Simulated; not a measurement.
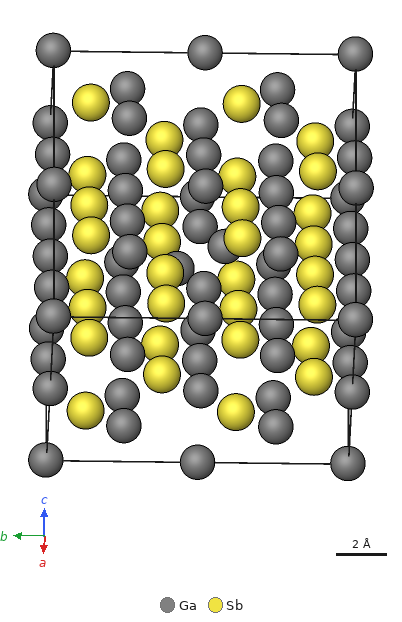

**Figure 1.** The starting structure (spheres-only view of the cell of the calculation, seen at an oblique angle).

Run report: Ga$_{33}$Sb$_{32}$ (charge +3), geometry relaxation (part 1 of 3)

System: Ga$_{33}$Sb$_{32}$ (defect cell, 65 atoms in the cell, total charge +3).
Method: DFT, PBEsol, PAW, plane waves.

### Output
```
Pseudopotentials: kind: paw
Functional definition: PBEsol
  exchange = pbesol_x
  correlation = pbesol_c
Crystal: 65 atoms, lattice volume = 1827.835 Å³
Basis set: ecut = 420 eV, 35729 PW (Γ), exchange–correlation on 180×180×180 points (8 copies of the dense FFT grid, shifted against one another)
Bands: 545, of which v1, the nominal top of the filled ones, is band 453 counted from 1 (452 counted from 0)
Symmetry: 1 space group operations
k-points: 1
Non-local potential: Ga, projectors of the file, l = 0: 2, l = 1: 2, l = 2: 3, l = 3: 1
Non-local potential: Sb, projectors of the file, l = 0: 2, l = 1: 2, l = 2: 2, l = 3: 2
PAW form: soft (Blöchl's): semilocal exchange-correlation on the pseudo side does not see the compensation charge
PAW frozen core: Ga, regenerated for the run's functional, and the local potential with it (the file was generated under x = pbe(κ = 0.804, μ = 0.2195149727645171), c = pbe(β = 0.06672455060314922))
PAW frozen core: Sb, regenerated for the run's functional, and the local potential with it (the file was generated under x = pbe(κ = 0.804, μ = 0.2195149727645171), c = pbe(β = 0.06672455060314922))
PAW one-centre angular grid: Ga, 590 points (default); XC on 64 Gauss nodes
PAW one-centre angular grid: Sb, 590 points (default); XC on 64 Gauss nodes
Initial density: superposition of atomic densities (chi_scale 0.1, normalization cell)
Starting moments: Σ|m| = 1.998 μB on 6 of 65 sites
Initial wavefunctions: pseudopotential atomic-orbital guess
Functional: x = pbesol(κ = 0.804, μ = 0.12345679012345678), c = pbesol(β = 0.046)
iter 1 solved again at ethr=1.72e-3 eV; its pass at ethr=3.10e-3 eV (dr2=1.56e1 eV) is discarded
SCF iter   1: F=—  HF=-328598.647192 eV  |F-HF|=—  |Δ(HF+E_count)|=         —  Δρ=1.68e-2 (↑1.65e-2 ↓1.68e-2)  dr2=1.56e1  dr2_m=7.91e-1  M=0.000 μB ∫|m|=0.178 μB  β_m=0.30  ethr=1.72e-3  ⟨swp⟩=2.0  Hψ=5538  notcnv=0
preconditioner: auto → Resta (q_TF=auto, 2.427 Å⁻¹)  ε∞=3.3  [insulator: Δε(μ)=0.315 eV  Ē_g=13.791 eV  σ=0.010 eV  W_gap=1.00  n_scr=460 (ndim 8)  ℏωp=21.0 eV  f_vac=0.007  D(μ)=0.00/eV (n_scr^D=0)  ε∞_Penn≈3.3]
spin=Collinear: Resta preconditioning applied to the charge; magnetization (m = ρ↑ − ρ↓) channel mixes plain (no charge-response kernel on spin).
SCF iter   2: F=—  HF=-328596.762424 eV  |F-HF|=—  |Δ(HF+E_count)|=    1.88e0  Δρ=1.23e-2 (↑1.20e-2 ↓1.23e-2)  dr2=8.37e0  dr2_m=3.93e-1  M=0.000 μB ∫|m|=0.152 μB  β_m=0.30  ethr=1.72e-3  ⟨swp⟩=2.0  Hψ=1256  notcnv=0
SCF iter   3: F=—  HF=-328594.966462 eV  |F-HF|=—  |Δ(HF+E_count)|=    1.80e0  Δρ=4.39e-3 (↑4.29e-3 ↓4.39e-3)  dr2=2.17e0  dr2_m=1.94e-1  M=0.327 μB ∫|m|=0.337 μB  β_m=0.30  ethr=9.24e-4  ⟨swp⟩=3.0  Hψ=2191  notcnv=0  defer=168
SCF iter   4: F=—  HF=-328595.017672 eV  |F-HF|=—  |Δ(HF+E_count)|=   5.12e-2  Δρ=3.59e-3 (↑3.59e-3 ↓3.28e-3)  dr2=1.86e0  dr2_m=9.79e-2  M=0.000 μB ∫|m|=0.081 μB  β_m=0.30  ethr=2.40e-4  ⟨swp⟩=4.0  Hψ=1866  notcnv=0  defer=168
SCF iter   5: F=—  HF=-328594.796802 eV  |F-HF|=—  |Δ(HF+E_count)|=   2.21e-1  Δρ=2.06e-3 (↑2.06e-3 ↓1.96e-3)  dr2=3.07e-1  dr2_m=4.86e-2  M=0.011 μB ∫|m|=0.083 μB  β_m=0.30  ethr=2.05e-4  ⟨swp⟩=2.0  Hψ=1270  notcnv=0  defer=168
SCF iter   6: F=—  HF=-328594.801354 eV  |F-HF|=—  |Δ(HF+E_count)|=   4.55e-3  Δρ=1.38e-3 (↑1.23e-3 ↓1.38e-3)  dr2=2.26e-2  dr2_m=2.41e-2  M=0.061 μB ∫|m|=0.102 μB  β_m=0.30  ethr=3.39e-5  ⟨swp⟩=3.0  Hψ=1854  notcnv=0  defer=168
SCF iter   7: F=—  HF=-328594.815594 eV  |F-HF|=—  |Δ(HF+E_count)|=   1.42e-2  Δρ=9.27e-4 (↑9.13e-4 ↓9.27e-4)  dr2=2.57e-2  dr2_m=1.20e-2  M=0.032 μB ∫|m|=0.080 μB  β_m=0.30  ethr=2.49e-6  ⟨swp⟩=2.0  Hψ=1524  notcnv=0  defer=168
SCF iter   8: F=—  HF=-328594.823505 eV  |F-HF|=—  |Δ(HF+E_count)|=   7.91e-3  Δρ=6.15e-4 (↑6.15e-4 ↓6.06e-4)  dr2=1.28e-3  dr2_m=5.99e-3  M=0.050 μB ∫|m|=0.087 μB  β_m=0.30  ethr=2.49e-6  ⟨swp⟩=2.0  Hψ=1844  notcnv=0  defer=168
SCF iter   9: F=—  HF=-328594.821542 eV  |F-HF|=—  |Δ(HF+E_count)|=   1.96e-3  Δρ=4.39e-4 (↑4.39e-4 ↓4.13e-4)  dr2=2.81e-4  dr2_m=2.99e-3  M=0.046 μB ∫|m|=0.084 μB  β_m=0.30  ethr=1.41e-7  ⟨swp⟩=2.0  Hψ=1997  notcnv=0  defer=168
Mixer restart at iter 9: flushing history
spin-set hold released at iteration 9 (site moments contracting): the magnetisation degrees of freedom join the quasi-Newton model from the next iteration; the mixer history was flushed
SCF iter  10: F=—  HF=-328594.821786 eV  |F-HF|=—  |Δ(HF+E_count)|=   2.44e-4  Δρ=3.08e-4 (↑3.08e-4 ↓2.94e-4)  dr2=1.01e-4  dr2_m=1.49e-3  M=0.046 μB ∫|m|=0.084 μB  β_m=0.65  ethr=3.10e-8  ⟨swp⟩=2.0  Hψ=1829  notcnv=0  defer=168
SCF iter  11: F=—  HF=-328594.822485 eV  |F-HF|=—  |Δ(HF+E_count)|=   6.98e-4  Δρ=9.77e-5 (↑9.77e-5 ↓7.95e-5)  dr2=4.91e-3  dr2_m=1.03e-5  M=0.034 μB ∫|m|=0.080 μB  β_m=0.65  ethr=1.12e-8  ⟨swp⟩=3.0  Hψ=2121  notcnv=0  defer=168
SCF iter  12: F=—  HF=-328594.822111 eV  |F-HF|=—  |Δ(HF+E_count)|=   3.74e-4  Δρ=6.33e-6 (↑6.18e-6 ↓6.33e-6)  dr2=2.61e-6  dr2_m=2.87e-7  M=0.041 μB ∫|m|=0.085 μB  β_m=0.76  ethr=1.12e-8  ⟨swp⟩=3.0  Hψ=1834  notcnv=0  defer=168
SCF iter  13: F=-328594.822117 eV  HF=-328594.822116 eV  |F-HF|=1.30e-6  |Δ(HF+E_count)|=   5.35e-6  Δρ=3.87e-6 (↑3.87e-6 ↓3.42e-6)  dr2=8.16e-7  dr2_m=1.03e-7  M=0.042 μB ∫|m|=0.087 μB  ethr=2.88e-10  ⟨swp⟩=11.0  Hψ=5363  notcnv=0
SCF 1 converged in 13 iterations: F = -328594.822117 eV  dr2 = 8.16e-7
  greatest PAW one-centre occupation: 1.004 electrons in one spin orbital (limit 2), on the Sb atom at site 42 (counted from 0), in its partial waves of l = 2
relax step   1: F+E_penalty+E_count = -328594.82211739 eV  Δ(F+E_penalty+E_count) = +0.000e0 eV  max|allowed force component| = 3.123e1 eV/Å  Δτ_max = 0.0000 Å  (13 SCF iters, dr2 threshold 2.25e-5 eV, accepted)
Initial density: handed on by an earlier stage of this run
Starting moments: Σ|m| = 1.998 μB on 6 of 65 sites; this step starts from the density that it was given
Initial wavefunctions: those handed on with the density
iter 1 solved again at ethr=6.51e-5 eV; its pass at ethr=3.10e-3 eV (dr2=5.90e-1 eV) is discarded
SCF iter   1: F=—  HF=-328609.182536 eV  |F-HF|=—  |Δ(HF+E_count)|=         —  Δρ=5.68e-3 (↑2.59e-3 ↓5.68e-3)  dr2=6.06e-1  dr2_m=1.82e-1  M=0.090 μB ∫|m|=0.188 μB  β_m=0.30  ethr=6.51e-5  ⟨swp⟩=2.0  Hψ=4389  notcnv=0  defer=174
preconditioner: auto → Resta (q_TF=auto, 2.427 Å⁻¹)  ε∞=3.3  [insulator: Δε(μ)=0.041 eV  Ē_g=13.738 eV  σ=0.010 eV  W_gap=0.77  n_scr=460 (ndim 8)  ℏωp=21.0 eV  f_vac=0.080  D(μ)=34.00/eV (n_scr^D=178)  ε∞_Penn≈3.3]
spin=Collinear: Resta preconditioning applied to the charge; magnetization (m = ρ↑ − ρ↓) channel mixes plain (no charge-response kernel on spin).
SCF iter   2: F=—  HF=-328609.129201 eV  |F-HF|=—  |Δ(HF+E_count)|=   5.33e-2  Δρ=3.88e-3 (↑1.77e-3 ↓3.88e-3)  dr2=2.15e-1  dr2_m=9.07e-2  M=0.072 μB ∫|m|=0.184 μB  β_m=0.54  ethr=6.51e-5  ⟨swp⟩=2.5  Hψ=1833  notcnv=0  defer=174
SCF iter   3: F=—  HF=-328609.170312 eV  |F-HF|=—  |Δ(HF+E_count)|=   4.11e-2  Δρ=1.21e-3 (↑1.06e-3 ↓1.21e-3)  dr2=6.06e-1  dr2_m=4.84e-3  M=0.133 μB ∫|m|=0.161 μB  β_m=0.42  ethr=2.37e-5  ⟨swp⟩=4.0  Hψ=1939  notcnv=0  defer=174
WARN: the net moment that the starting moments add up to was not kept: the SCF closed with a net magnetisation of 1.8e-1 μB in size, at most 0.1 of the 1.998 μB that the starting moments add up to as vectors. Its absolute magnetisation is 4.6e-1 μB, where they sum to 1.998 μB in size (6 sites): that figure counts also what cancels out within the cell. The system's net moment may be that small; thi
relax step   2: F+E_penalty+E_count = -328609.13468262 eV  Δ(F+E_penalty+E_count) = -1.431e1 eV  max|allowed force component| = 7.306e0 eV/Å  Δτ_max = 0.1972 Å  (13 SCF iters, dr2 threshold 1.00e-4 eV, accepted)
preconditioner: auto → Resta (q_TF=auto, 2.427 Å⁻¹)  ε∞=3.4  [insulator: Δε(μ)=0.086 eV  Ē_g=13.713 eV  σ=0.010 eV  W_gap=0.97  n_scr=460 (ndim 8)  ℏωp=21.0 eV  f_vac=0.079  D(μ)=3.71/eV (n_scr^D=6)  ε∞_Penn≈3.4]
spin=Collinear: Resta preconditioning applied to the charge; magnetization (m = ρ↑ − ρ↓) channel mixes plain (no charge-response kernel on spin).
the starting moments were not kept: the SCF closed with an absolute magnetisation of 1.4e-2 μB, where they sum to 1.998 μB in size (6 sites). That is at most 0.1 of that sum. Measured as dr2_m measures the in/out step, that magnetisation stands 2.2e-6 eV from none, at or under the dr2_threshold of 1.0e-4 eV: it is no larger than a step whose dr2_m would equal this threshold.
relax step   3: F+E_penalty+E_count = -328611.75052105 eV  Δ(F+E_penalty+E_count) = -2.616e0 eV  max|allowed force component| = 2.643e0 eV/Å  Δτ_max = 0.1992 Å  (11 SCF iters, dr2 threshold 1.00e-4 eV, accepted)
preconditioner: auto → Resta (q_TF=auto, 2.427 Å⁻¹)  ε∞=3.4  [insulator: Δε(μ)=0.132 eV  Ē_g=13.699 eV  σ=0.010 eV  W_gap=1.00  n_scr=460 (ndim 8)  ℏωp=21.0 eV  f_vac=0.078  D(μ)=0.51/eV (n_scr^D=0)  ε∞_Penn≈3.4]
spin=Collinear: Resta preconditioning applied to the charge; magnetization (m = ρ↑ − ρ↓) channel mixes plain (no charge-response kernel on spin).
the starting moments were not kept: the SCF closed with an absolute magnetisation of 9.3e-3 μB, where they sum to 1.998 μB in size (6 sites). That is at most 0.1 of that sum. Measured as dr2_m measures the in/out step, that magnetisation stands 8.0e-7 eV from none, at or under the dr2_threshold of 1.0e-4 eV: it is no larger than a step whose dr2_m would equal this threshold.
relax step   4: F+E_penalty+E_count = -328612.34181030 eV  Δ(F+E_penalty+E_count) = -5.913e-1 eV  max|allowed force component| = 8.134e-1 eV/Å  Δτ_max = 0.1846 Å  (7 SCF iters, dr2 threshold 1.00e-4 eV, accepted)
preconditioner: auto → Resta (q_TF=auto, 2.427 Å⁻¹)  ε∞=3.4  [insulator: Δε(μ)=0.111 eV  Ē_g=13.695 eV  σ=0.010 eV  W_gap=0.99  n_scr=460 (ndim 8)  ℏωp=21.0 eV  f_vac=0.078  D(μ)=1.36/eV (n_scr^D=0)  ε∞_Penn≈3.4]
spin=Collinear: Resta preconditioning applied to the charge; magnetization (m = ρ↑ − ρ↓) channel mixes plain (no charge-response kernel on spin).
the starting moments were not kept: the SCF closed with an absolute magnetisation of 8.7e-3 μB, where they sum to 1.998 μB in size (6 sites). That is at most 0.1 of that sum. Measured as dr2_m measures the in/out step, that magnetisation stands 8.2e-7 eV from none, at or under the dr2_threshold of 6.3e-5 eV: it is no larger than a step whose dr2_m would equal this threshold.
relax step   5: F+E_penalty+E_count = -328612.50005828 eV  Δ(F+E_penalty+E_count) = -1.582e-1 eV  max|allowed force component| = 3.041e-1 eV/Å  Δτ_max = 0.1971 Å  (8 SCF iters, dr2 threshold 6.27e-5 eV, accepted)
preconditioner: auto → Resta (q_TF=auto, 2.427 Å⁻¹)  ε∞=3.4  [insulator: Δε(μ)=0.079 eV  Ē_g=13.687 eV  σ=0.010 eV  W_gap=0.96  n_scr=460 (ndim 8)  ℏωp=21.0 eV  f_vac=0.078  D(μ)=6.90/eV (n_scr^D=18)  ε∞_Penn≈3.4]
spin=Collinear: Resta preconditioning applied to the charge; magnetization (m = ρ↑ − ρ↓) channel mixes plain (no charge-response kernel on spin).
the starting moments were not kept: the SCF closed with an absolute magnetisation of 2.8e-3 μB, where they sum to 1.998 μB in size (6 sites). That is at most 0.1 of that sum. Measured as dr2_m measures the in/out step, that magnetisation stands 1.0e-7 eV from none, at or under the dr2_threshold of 8.8e-6 eV: it is no larger than a step whose dr2_m would equal this threshold.
relax step   6: F+E_penalty+E_count = -328612.70118743 eV  Δ(F+E_penalty+E_count) = -2.011e-1 eV  max|allowed force component| = 3.953e-1 eV/Å  Δτ_max = 0.1987 Å  (9 SCF iters, dr2 threshold 8.76e-6 eV, accepted)
preconditioner: auto → Resta (q_TF=auto, 2.427 Å⁻¹)  ε∞=3.4  [insulator: Δε(μ)=0.064 eV  Ē_g=13.683 eV  σ=0.010 eV  W_gap=0.92  n_scr=460 (ndim 8)  ℏωp=21.0 eV  f_vac=0.079  D(μ)=14.79/eV (n_scr^D=56)  ε∞_Penn≈3.4]
spin=Collinear: Resta preconditioning applied to the charge; magnetization (m = ρ↑ − ρ↓) channel mixes plain (no charge-response kernel on spin).
the starting moments were not kept: the SCF closed with an absolute magnetisation of 2.2e-3 μB, where they sum to 1.998 μB in size (6 sites). That is at most 0.1 of that sum. Measured as dr2_m measures the in/out step, that magnetisation stands 6.6e-8 eV from none, at or under the dr2_threshold of 2.2e-5 eV: it is no larger than a step whose dr2_m would equal this threshold.
relax step   7: F+E_penalty+E_count = -328612.97317079 eV  Δ(F+E_penalty+E_count) = -2.720e-1 eV  max|allowed force component| = 4.626e-1 eV/Å  Δτ_max = 0.1965 Å  (7 SCF iters, dr2 threshold 2.18e-5 eV, accepted)
preconditioner: auto → Resta (q_TF=auto, 2.427 Å⁻¹)  ε∞=3.4  [insulator: Δε(μ)=0.056 eV  Ē_g=13.680 eV  σ=0.010 eV  W_gap=0.89  n_scr=460 (ndim 8)  ℏωp=21.0 eV  f_vac=0.079  D(μ)=20.81/eV (n_scr^D=80)  ε∞_Penn≈3.4]
spin=Collinear: Resta preconditioning applied to the charge; magnetization (m = ρ↑ − ρ↓) channel mixes plain (no charge-response kernel on spin).
the starting moments were not kept: the SCF closed with an absolute magnetisation of 1.5e-3 μB, where they sum to 1.998 μB in size (6 sites). That is at most 0.1 of that sum. Measured as dr2_m measures the in/out step, that magnetisation stands 3.6e-8 eV from none, at or under the dr2_threshold of 1.0e-4 eV: it is no larger than a step whose dr2_m would equal this threshold.
relax step   8: F+E_penalty+E_count = -328613.26995003 eV  Δ(F+E_penalty+E_count) = -2.968e-1 eV  max|allowed force component| = 5.022e-1 eV/Å  Δτ_max = 0.1969 Å  (6 SCF iters, dr2 threshold 1.00e-4 eV, accepted)
preconditioner: auto → Resta (q_TF=auto, 2.427 Å⁻¹)  ε∞=3.4  [insulator: Δε(μ)=0.058 eV  Ē_g=13.680 eV  σ=0.010 eV  W_gap=0.90  n_scr=460 (ndim 8)  ℏωp=21.0 eV  f_vac=0.079  D(μ)=19.53/eV (n_scr^D=80)  ε∞_Penn≈3.4]
spin=Collinear: Resta preconditioning applied to the charge; magnetization (m = ρ↑ − ρ↓) channel mixes plain (no charge-response kernel on spin).
the starting moments were not kept: the SCF closed with an absolute magnetisation of 7.5e-4 μB, where they sum to 1.998 μB in size (6 sites). That is at most 0.1 of that sum. Measured as dr2_m measures the in/out step, that magnetisation stands 1.1e-8 eV from none, at or under the dr2_threshold of 1.0e-4 eV: it is no larger than a step whose dr2_m would equal this threshold.
relax step   9: F+E_penalty+E_count = -328613.54950140 eV  Δ(F+E_penalty+E_count) = -2.796e-1 eV  max|allowed force component| = 3.499e-1 eV/Å  Δτ_max = 0.1952 Å  (6 SCF iters, dr2 threshold 1.00e-4 eV, accepted)
preconditioner: auto → Resta (q_TF=auto, 2.427 Å⁻¹)  ε∞=3.4  [insulator: Δε(μ)=0.043 eV  Ē_g=13.685 eV  σ=0.010 eV  W_gap=0.79  n_scr=460 (ndim 8)  ℏωp=21.0 eV  f_vac=0.079  D(μ)=36.73/eV (n_scr^D=202)  ε∞_Penn≈3.4]
spin=Collinear: Resta preconditioning applied to the charge; magnetization (m = ρ↑ − ρ↓) channel mixes plain (no charge-response kernel on spin).
the starting moments were not kept: the SCF closed with an absolute magnetisation of 6.2e-4 μB, where they sum to 1.998 μB in size (6 sites). That is at most 0.1 of that sum. Measured as dr2_m measures the in/out step, that magnetisation stands 1.1e-8 eV from none, at or under the dr2_threshold of 5.9e-5 eV: it is no larger than a step whose dr2_m would equal this threshold.
relax step  10: F+E_penalty+E_count = -328613.73617836 eV  Δ(F+E_penalty+E_count) = -1.867e-1 eV  max|allowed force component| = 1.670e-1 eV/Å  Δτ_max = 0.2000 Å  (6 SCF iters, dr2 threshold 5.94e-5 eV, accepted)
preconditioner: auto → Resta (q_TF=auto, 2.427 Å⁻¹)  ε∞=3.4  [insulator: Δε(μ)=0.045 eV  Ē_g=13.686 eV  σ=0.010 eV  W_gap=0.81  n_scr=460 (ndim 8)  ℏωp=21.0 eV  f_vac=0.080  D(μ)=34.52/eV (n_scr^D=178)  ε∞_Penn≈3.4]
spin=Collinear: Resta preconditioning applied to the charge; magnetization (m = ρ↑ − ρ↓) channel mixes plain (no charge-response kernel on spin).
the starting moments were not kept: the SCF closed with an absolute magnetisation of 2.5e-4 μB, where they sum to 1.998 μB in size (6 sites). That is at most 0.1 of that sum. Measured as dr2_m measures the in/out step, that magnetisation stands 8.7e-10 eV from none, at or under the dr2_threshold of 6.3e-6 eV: it is no larger than a step whose dr2_m would equal this threshold.
```

Run time: the PBEsol relaxation behind this (65 atoms in its input) took 30 s (wall time) on one NVIDIA H100 GPU, with 11 threads of AMD EPYC 7R13. Command: `dft run in.yaml --threads 11 --pin off --max-ram 102600MiB --runs-dir r --events-out ev --progress --plain --backend cuda --devices 0, --max-vram 75GiB`. The host was shared with other jobs. The program was a development build.
